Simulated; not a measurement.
# Band structure of CrGe₂N₄ monolayer

CrGe₂N₄ monolayer, a = 2.941 Å in the plane. The plot shows bands computed with PBE and spin–orbit coupling (a plane-wave cutoff of 420 eV and 12 × 12 × 1 k-points). Zero is the top of the valence band.

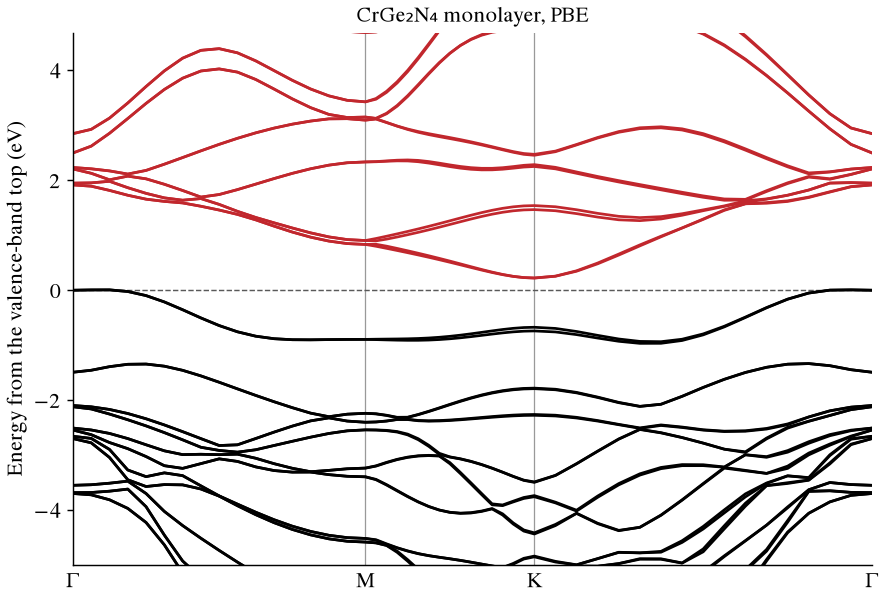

**Where on the path is the highest filled state?** Between Γ and K (about 6 % of the way from Γ).

**Where does the lowest empty state lie?** At K.

**Is the gap on this path direct, and how large is it?** Indirect, 0.22 eV; the smallest vertical gap is 0.90 eV.

Gaps from PBE tend to fall short of measured ones, often by a third or more.

Run time: 2.4 min on 4 threads of Arm Neoverse N1, shared host (SCF and bands, PBE, spin-orbit, CrGe2N4, 7 atoms, k-mesh 12×12×1, cutoff 420 eV).
